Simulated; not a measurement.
## Geometry relaxation, with input and output: SiC₅ (part 1 of 3)

System: SiC₅ (6 atoms in the cell).
Method: DFT PBE, scalar-relativistic, plane waves, PAW, no spin polarisation.

The structure was made by a generator, so it may or may not be a known phase. Figures and captions count atoms from 1; the log counts them from 0 in places.

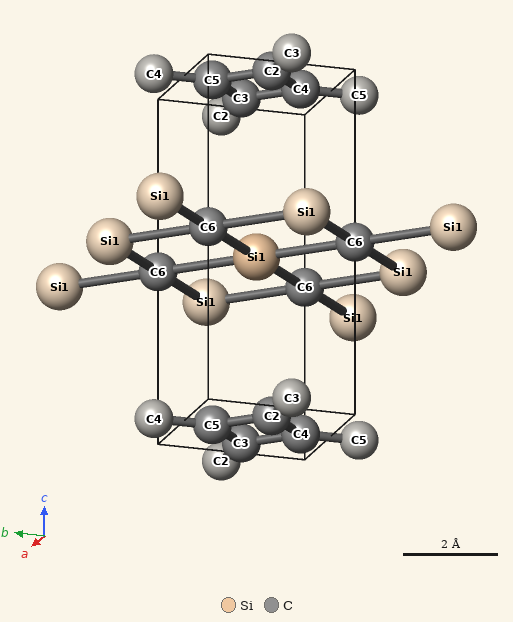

Fig. 1: The structure as given in the input (ball-and-stick view of the cell of the calculation, seen at an oblique angle; neighbours outside the cell are drawn fainter; atoms are numbered from 1 in the order of the input).

Results in brief

- outcome: converged
- space group (tolerance 0.01 Å): P4/mmm (123)
- electrons treated: 24
- free energy: −1883.3603 eV
- Fermi energy: 2.699 eV
- gap on the k-point mesh: none (metallic)
- pressure: 0.01 GPa
- final volume: 94.92 Å³
- largest force (length of the vector) at the end: under 0.001 eV/Å
- final cell: a = 3.333 Å, b = 3.333 Å, c = 8.543 Å, α = 90.00°, β = 90.00°, γ = 90.00°
- hardware: 1 thread of Intel Xeon @ 2.50GHz (Skylake/Cascade Lake), 64 GiB of memory available, shared host
- wall time: 3.1 min
- peak memory: 0.52 GiB

Input file
```yaml
crystal:
  lattice:
    - [3.3310475074, 0.0, 0.0]
    - [0.0, 3.3310475074, 0.0]
    - [0.0, 0.0, 7.789358137]
  atoms:
    - { symbol: Si, position: [0.5, 0.5, 0.5] }
    - { symbol: C, position: [0.1992876808, 0.5, 0.0] }
    - { symbol: C, position: [0.8007123192, 0.5, 0.0] }
    - { symbol: C, position: [0.5, 0.1992876808, 0.0] }
    - { symbol: C, position: [0.5, 0.8007123192, 0.0] }
    - { symbol: C, position: [0.0, 0.0, 0.5] }
basis:
  ecutwfc: 420
kpoints:
  mp_grid: { grid: [12, 12, 6] }
hamiltonian:
  xc: pbe
scf:
  occupations: { method: gaussian, width: 0.1 }
output:
  forces: true
  stress: true
  eigenvalues: true
relax:
  adjacent_minimum: "off"
  f_tol: 0.01
  max_steps: 80
  cell: { stress_tol: 0.05 }
```

Launch command:
```bash
dft run input.yaml --threads 1 --pin off --max-ram 2560MiB --backend cpu --events-out ev --progress --plain --runs-dir out
```

What the program printed
```
Engine: dft, x86_64-unknown-linux-gnu
Pseudopotentials: kind: paw
Pseudopotential: Si, paw, valence charge 4, recommended cutoff 420 eV (normal), Si.paw
Pseudopotential: C, paw, valence charge 4, recommended cutoff 420 eV (normal), C.paw
Functional definition: PBE
  parameter kappa = 0.804
  parameter beta = 0.06672455060314922
  exchange = pbe_x(kappa = kappa, mu = beta*pi^2/3)
  correlation = pbe_c(beta = beta)
Crystal: 6 atoms, lattice volume = 86.430 Å³
Basis set: ecut = 420 eV, 1683 PW (Γ), exchange–correlation on 48×48×108 points (8 copies of the dense FFT grid, shifted against one another)
Bands: 18, of which v1, the nominal top of the filled ones, is band 12 counted from 1 (11 counted from 0)
Symmetry: 16 space group operations
Space group: P4/mmm (ITA 123), of the structure as read, at distance tolerance 4.4e-5 Å
k-points: 112 of 864
Non-local potential: Si, projectors of the file, l = 0: 2, l = 1: 2, l = 2: 2
Non-local potential: C, projectors of the file, l = 0: 2, l = 1: 2, l = 2: 1
PAW form: soft (Blöchl's): semilocal exchange-correlation on the pseudo side does not see the compensation charge
PAW one-centre angular grid: Si, 110 points (default); XC on 64 Gauss nodes
PAW one-centre angular grid: C, 110 points (default); XC on 64 Gauss nodes
Initial density: superposition of atomic densities (neutral atoms: chi_scale 0, normalization atom), corrected by the library's trained network
Initial wavefunctions: pseudopotential atomic-orbital guess
Functional: x = pbe(κ = 0.804, μ = 0.2195149727645171), c = pbe(β = 0.06672455060314922)
SCF iter   1: F=—  HF=-1883.352384 eV  |F-HF|=—  |Δ(HF+E_count)|=         —  Δρ=6.23e-3  dr2=2.51e-2  ethr=1.77e-3  ⟨swp⟩=5.9  Hψ=11465  notcnv=0  defer=3
preconditioner: auto → LDOS  [metal: Δε(μ)=0.023 eV  Ē_g=11.691 eV  σ=0.100 eV  W_gap=0.13  n_scr=16 (ndim 8)  ℏωp=19.6 eV  f_vac=0.022  D(μ)=1.35/eV (n_scr^D=4)  β→1.0]
SCF iter   2: F=—  HF=-1883.352107 eV  |F-HF|=—  |Δ(HF+E_count)|=   2.77e-4  Δρ=2.76e-3  dr2=8.40e-3  ethr=1.05e-4  ⟨swp⟩=2.0  Hψ=4498  notcnv=0  defer=108
SCF iter   3: F=—  HF=-1883.349792 eV  |F-HF|=—  |Δ(HF+E_count)|=   2.31e-3  Δρ=4.33e-4  dr2=1.95e-4  ethr=3.50e-5  ⟨swp⟩=2.0  Hψ=3106  notcnv=0  defer=108
SCF iter   4: F=—  HF=-1883.349839 eV  |F-HF|=—  |Δ(HF+E_count)|=   4.66e-5  Δρ=9.44e-5  dr2=9.23e-6  ethr=8.14e-7  ⟨swp⟩=2.0  Hψ=3132  notcnv=0  defer=108
SCF iter   5: F=—  HF=-1883.349942 eV  |F-HF|=—  |Δ(HF+E_count)|=   1.03e-4  Δρ=2.79e-5  dr2=8.09e-7  ethr=3.85e-8  ⟨swp⟩=2.3  Hψ=3124  notcnv=0  defer=108
SCF iter   6: F=—  HF=-1883.349943 eV  |F-HF|=—  |Δ(HF+E_count)|=   6.64e-7  Δρ=1.01e-5  dr2=1.42e-7  ethr=4.17e-10  ⟨swp⟩=9.5  Hψ=11197  notcnv=0
SCF iter   7: F=-1883.349943 eV  HF=-1883.349943 eV  |F-HF|=1.09e-11  |Δ(HF+E_count)|=   5.45e-9  Δρ=1.69e-6  dr2=2.55e-9  ethr=4.17e-10  ⟨swp⟩=4.1  Hψ=6453  notcnv=0
SCF 1 converged in 7 iterations: F = -1883.349943 eV  dr2 = 2.55e-9
  greatest PAW one-centre occupation: 0.694 electrons in one spin orbital (limit 2), on the C atom at site 4 (counted from 0), in its partial waves of l = 0
relax step   1: F+E_penalty+E_count = -1883.34994251 eV  Δ(F+E_penalty+E_count) = +0.000e0 eV  max|allowed force component| = 5.287e-2 eV/Å  Δτ_max = 0.0000 Å  P = +0.404 GPa  Ω = 86.430 Å³  (7 SCF iters, dr2 threshold 1.00e-7 eV, accepted)
Crystal: 6 atoms, lattice volume = 87.436 Å³
Basis set: ecut = 420 eV, 1723 PW (Γ), exchange–correlation on 48×48×108 points (8 copies of the dense FFT grid, shifted against one another)
Initial density: handed on by an earlier stage of this run
Initial wavefunctions: those handed on with the density
iter 1 solved again at ethr=1.81e-5 eV; its pass at ethr=3.10e-3 eV (dr2=4.34e-3 eV) is discarded
SCF iter   1: F=—  HF=-1883.351053 eV  |F-HF|=—  |Δ(HF+E_count)|=         —  Δρ=1.40e-3  dr2=4.07e-3  ethr=1.81e-5  ⟨swp⟩=2.1  Hψ=13835  notcnv=0
preconditioner: auto → LDOS  [metal: Δε(μ)=0.015 eV  Ē_g=11.645 eV  σ=0.100 eV  W_gap=0.08  n_scr=16 (ndim 8)  ℏωp=19.5 eV  f_vac=0.037  D(μ)=1.32/eV (n_scr^D=4)  β→1.0]
SCF iter   2: F=—  HF=-1883.350209 eV  |F-HF|=—  |Δ(HF+E_count)|=   8.44e-4  Δρ=6.90e-4  dr2=7.96e-4  ethr=1.69e-5  ⟨swp⟩=2.0  Hψ=3206  notcnv=0
SCF iter   3: F=—  HF=-1883.350037 eV  |F-HF|=—  |Δ(HF+E_count)|=   1.72e-4  Δρ=8.81e-5  dr2=1.05e-5  ethr=3.32e-6  ⟨swp⟩=2.1  Hψ=2970  notcnv=0
SCF iter   4: F=—  HF=-1883.350147 eV  |F-HF|=—  |Δ(HF+E_count)|=   1.10e-4  Δρ=2.28e-5  dr2=5.87e-7  ethr=4.37e-8  ⟨swp⟩=2.0  Hψ=3260  notcnv=0
SCF iter   5: F=-1883.350147 eV  HF=-1883.350147 eV  |F-HF|=3.40e-8  |Δ(HF+E_count)|=   4.99e-8  Δρ=6.94e-6  dr2=8.46e-8  ethr=1.78e-9  ⟨swp⟩=6.4  Hψ=9514  notcnv=0
SCF 2 converged in 5 iterations: F = -1883.350147 eV  dr2 = 8.46e-8
  greatest PAW one-centre occupation: 0.693 electrons in one spin orbital (limit 2), on the C atom at site 4 (counted from 0), in its partial waves of l = 0
relax step   2: F+E_penalty+E_count = -1883.35014721 eV  Δ(F+E_penalty+E_count) = -2.047e-4 eV  max|allowed force component| = 9.292e-3 eV/Å  Δτ_max = 0.0002 Å  P = +0.161 GPa  Ω = 87.436 Å³  energy of the carried Pulay correction = -1.811e-3 eV  (5 SCF iters, dr2 threshold 4.27e-7 eV, accepted)
Crystal: 6 atoms, lattice volume = 89.257 Å³
Basis set: ecut = 420 eV, 1779 PW (Γ), exchange–correlation on 48×48×108 points (8 copies of the dense FFT grid, shifted against one another)
iter 1 solved again at ethr=4.39e-5 eV; its pass at ethr=3.10e-3 eV (dr2=1.05e-2 eV) is discarded
SCF iter   1: F=—  HF=-1883.351121 eV  |F-HF|=—  |Δ(HF+E_count)|=         —  Δρ=2.32e-3  dr2=1.08e-2  ethr=4.39e-5  ⟨swp⟩=1.9  Hψ=13973  notcnv=0
preconditioner: auto → LDOS  [metal: Δε(μ)=0.018 eV  Ē_g=11.606 eV  σ=0.100 eV  W_gap=0.10  n_scr=16 (ndim 8)  ℏωp=19.3 eV  f_vac=0.076  D(μ)=1.22/eV (n_scr^D=4)  β→1.0]
SCF iter   2: F=—  HF=-1883.349560 eV  |F-HF|=—  |Δ(HF+E_count)|=   1.56e-3  Δρ=1.61e-3  dr2=7.23e-3  ethr=4.39e-5  ⟨swp⟩=2.0  Hψ=3331  notcnv=0
SCF iter   3: F=—  HF=-1883.348263 eV  |F-HF|=—  |Δ(HF+E_count)|=   1.30e-3  Δρ=2.00e-4  dr2=5.70e-5  ethr=3.01e-5  ⟨swp⟩=1.4  Hψ=3092  notcnv=0  defer=1
SCF iter   4: F=—  HF=-1883.348396 eV  |F-HF|=—  |Δ(HF+E_count)|=   1.32e-4  Δρ=5.33e-5  dr2=4.21e-6  ethr=2.38e-7  ⟨swp⟩=2.0  Hψ=2929  notcnv=0  defer=1
SCF iter   5: F=—  HF=-1883.348395 eV  |F-HF|=—  |Δ(HF+E_count)|=   3.00e-7  Δρ=2.16e-5  dr2=1.26e-6  ethr=1.75e-8  ⟨swp⟩=2.0  Hψ=3059  notcnv=0  defer=1
SCF iter   6: F=-1883.348395 eV  HF=-1883.348395 eV  |F-HF|=4.12e-8  |Δ(HF+E_count)|=   5.54e-8  Δρ=5.25e-6  dr2=5.68e-8  ethr=6.86e-10  ⟨swp⟩=7.0  Hψ=9817  notcnv=0
SCF 3 converged in 6 iterations: F = -1883.348395 eV  dr2 = 5.68e-8
relax step   3: F+E_penalty+E_count = -1883.34839515 eV  Δ(F+E_penalty+E_count) = +1.752e-3 eV  max|allowed force component| = 1.164e-2 eV/Å  Δτ_max = 0.0001 Å  P = -0.074 GPa  Ω = 89.257 Å³  energy of the carried Pulay correction = -5.038e-3 eV  (6 SCF iters, dr2 threshold 1.65e-7 eV, accepted)
Crystal: 6 atoms, lattice volume = 89.297 Å³
iter 1 solved again at ethr=3.72e-8 eV; its pass at ethr=3.10e-3 eV (dr2=8.92e-6 eV) is discarded
SCF iter   1: F=—  HF=-1883.348218 eV  |F-HF|=—  |Δ(HF+E_count)|=         —  Δρ=7.23e-5  dr2=7.33e-6  ethr=3.72e-8  ⟨swp⟩=2.3  Hψ=13324  notcnv=0
preconditioner: auto → LDOS  [metal: Δε(μ)=0.021 eV  Ē_g=11.655 eV  σ=0.100 eV  W_gap=0.12  n_scr=16 (ndim 8)  ℏωp=19.3 eV  f_vac=0.069  D(μ)=1.51/eV (n_scr^D=4)  β→1.0]
SCF iter   2: F=—  HF=-1883.348340 eV  |F-HF|=—  |Δ(HF+E_count)|=   1.22e-4  Δρ=2.43e-5  dr2=7.04e-7  ethr=3.06e-8  ⟨swp⟩=2.0  Hψ=3129  notcnv=0
SCF iter   3: F=—  HF=-1883.348340 eV  |F-HF|=—  |Δ(HF+E_count)|=   1.98e-7  Δρ=7.27e-6  dr2=5.96e-8  ethr=2.93e-9  ⟨swp⟩=2.0  Hψ=3172  notcnv=0
SCF iter   4: F=-1883.348340 eV  HF=-1883.348340 eV  |F-HF|=1.49e-10  |Δ(HF+E_count)|=   1.79e-8  Δρ=1.16e-6  dr2=1.29e-9  ethr=1.39e-10  ⟨swp⟩=5.0  Hψ=6777  notcnv=0
SCF 4 converged in 4 iterations: F = -1883.348340 eV  dr2 = 1.29e-9
relax step   4: F+E_penalty+E_count = -1883.34834018 eV  Δ(F+E_penalty+E_count) = +5.497e-5 eV  max|allowed force component| = 1.318e-3 eV/Å  Δτ_max = 0.0001 Å  P = -0.023 GPa  Ω = 89.297 Å³  energy of the carried Pulay correction = -5.109e-3 eV  (4 SCF iters, dr2 threshold 3.33e-8 eV, accepted)
Initial wavefunctions: pseudopotential atomic-orbital guess (no wavefunctions were taken with the density)
iter 1 solved again at ethr=1.20e-7 eV; its pass at ethr=3.10e-3 eV (dr2=2.88e-5 eV) is discarded
SCF iter   1: F=—  HF=-1883.355610 eV  |F-HF|=—  |Δ(HF+E_count)|=         —  Δρ=1.93e-4  dr2=5.43e-6  ethr=1.20e-7  ⟨swp⟩=3.5  Hψ=17214  notcnv=0
preconditioner: auto → LDOS  [metal: Δε(μ)=0.020 eV  Ē_g=11.655 eV  σ=0.100 eV  W_gap=0.11  n_scr=16 (ndim 8)  ℏωp=19.3 eV  f_vac=0.069  D(μ)=1.52/eV (n_scr^D=4)  β→1.0]
SCF iter   2: F=—  HF=-1883.355759 eV  |F-HF|=—  |Δ(HF+E_count)|=   1.49e-4  Δρ=2.48e-5  dr2=5.80e-7  ethr=2.26e-8  ⟨swp⟩=2.0  Hψ=3366  notcnv=0
SCF iter   3: F=—  HF=-1883.355759 eV  |F-HF|=—  |Δ(HF+E_count)|=   3.20e-7  Δρ=5.63e-6  dr2=2.79e-8  ethr=2.42e-9  ⟨swp⟩=2.0  Hψ=3283  notcnv=0
SCF iter   4: F=—  HF=-1883.355759 eV  |F-HF|=—  |Δ(HF+E_count)|=   2.42e-9  Δρ=1.03e-6  dr2=9.43e-10  ethr=1.16e-10  ⟨swp⟩=2.0  Hψ=3231  notcnv=0
SCF iter   5: F=-1883.355759 eV  HF=-1883.355759 eV  |F-HF|=1.73e-11  |Δ(HF+E_count)|=  4.16e-11  Δρ=1.88e-7  dr2=3.62e-11  ethr=1.00e-12  ⟨swp⟩=6.7  Hψ=9237  notcnv=0
SCF 5 converged in 5 iterations: F = -1883.355759 eV  dr2 = 3.62e-11
relax step   5: F+E_penalty+E_count = -1883.35575936 eV  Δ(F+E_penalty+E_count) = -7.419e-3 eV  max|allowed force component| = 1.457e-3 eV/Å  Δτ_max = 0.0000 Å  P = +0.084 GPa  Ω = 89.297 Å³  stress off target by 2.46e-1 GPa  SCF on the basis re-selected at this cell (its energy is not comparable with the rows above)  (5 SCF iters)
basis re-selected at this cell: Δ(F+E_penalty+E_count) = -7.419e-3 eV, ΔP = +0.107 GPa vs the last step (what re-selecting the basis moved, of the pressure what is left beyond the Pulay correction that the steps carried, after the strain that the cell walked since its last selection, with what the two solves' SCF thresholds leave and, on support functions, any second-order correction that the steps lacked; it is no measure of the basis error at this ecutwfc). This SCF's stress stands 2.46e-1 GPa from its target on what of the cell is left free (relax.cell.stress_tol is 5.00e-2 GPa) and its largest allowed force component is 1.46e-3 eV/Å (relax.f_tol is 1.00e-2 eV/Å): not within both, so this SCF does not close the relaxation
Crystal: 6 atoms, lattice volume = 90.761 Å³
Basis set: ecut = 420 eV, 1811 PW (Γ), exchange–correlation on 48×48×108 points (8 copies of the dense FFT grid, shifted against one another)
iter 1 solved again at ethr=2.84e-5 eV; its pass at ethr=3.10e-3 eV (dr2=6.82e-3 eV) is discarded
SCF iter   1: F=—  HF=-1883.356010 eV  |F-HF|=—  |Δ(HF+E_count)|=         —  Δρ=1.79e-3  dr2=6.80e-3  ethr=2.84e-5  ⟨swp⟩=1.8  Hψ=13957  notcnv=0
preconditioner: auto → LDOS  [metal: Δε(μ)=0.046 eV  Ē_g=11.609 eV  σ=0.100 eV  W_gap=0.24  n_scr=16 (ndim 8)  ℏωp=19.1 eV  f_vac=0.097  D(μ)=1.30/eV (n_scr^D=4)  β→1.0]
SCF iter   2: F=—  HF=-1883.354883 eV  |F-HF|=—  |Δ(HF+E_count)|=   1.13e-3  Δρ=1.06e-3  dr2=2.76e-3  ethr=2.83e-5  ⟨swp⟩=2.0  Hψ=3195  notcnv=0
SCF iter   3: F=—  HF=-1883.354358 eV  |F-HF|=—  |Δ(HF+E_count)|=   5.25e-4  Δρ=1.35e-4  dr2=2.66e-5  ethr=1.15e-5  ⟨swp⟩=2.2  Hψ=2774  notcnv=0
SCF iter   4: F=—  HF=-1883.354473 eV  |F-HF|=—  |Δ(HF+E_count)|=   1.15e-4  Δρ=3.12e-5  dr2=1.57e-6  ethr=1.11e-7  ⟨swp⟩=2.1  Hψ=3209  notcnv=0
SCF iter   5: F=—  HF=-1883.354473 eV  |F-HF|=—  |Δ(HF+E_count)|=   2.66e-8  Δρ=1.25e-5  dr2=4.27e-7  ethr=6.31e-10  ⟨swp⟩=6.8  Hψ=10524  notcnv=0
SCF iter   6: F=-1883.354473 eV  HF=-1883.354473 eV  |F-HF|=1.46e-8  |Δ(HF+E_count)|=   6.99e-9  Δρ=4.22e-6  dr2=2.02e-8  ethr=6.31e-10  ⟨swp⟩=4.6  Hψ=7217  notcnv=0
SCF 6 converged in 6 iterations: F = -1883.354473 eV  dr2 = 2.02e-8
relax step   6: F+E_penalty+E_count = -1883.35447341 eV  Δ(F+E_penalty+E_count) = +1.286e-3 eV  max|allowed force component| = 3.552e-3 eV/Å  Δτ_max = 0.0000 Å  P = +0.062 GPa  Ω = 90.761 Å³  energy of the carried Pulay correction = -2.919e-3 eV  (6 SCF iters, dr2 threshold 1.51e-7 eV, accepted)
Crystal: 6 atoms, lattice volume = 91.934 Å³
iter 1 solved again at ethr=1.79e-5 eV; its pass at ethr=3.10e-3 eV (dr2=4.30e-3 eV) is discarded
```
